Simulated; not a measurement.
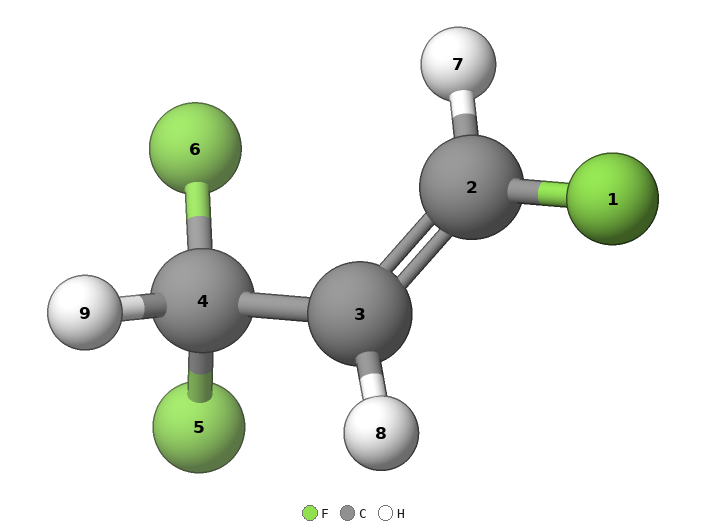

Numbered structure. The computed structure is the end point of a PBE-D4/def2-SVP optimisation. No frequency run is at hand to confirm it as a minimum.

Give the bond lengths.

```
 bond  length (Å)   order
F1–C2       1.337  single
C2–C3       1.340  double
C2–H7       1.102  single
C3–C4       1.497  single
C3–H8       1.101  single
C4–F5       1.372  single
C4–F6       1.371  single
C4–H9       1.117  single
```

The calculation behind this (9 atoms in its input) took 6 s of wall time on 4 threads of Arm Neoverse V2. The host was shared, so the time is rough. The program was a development build.
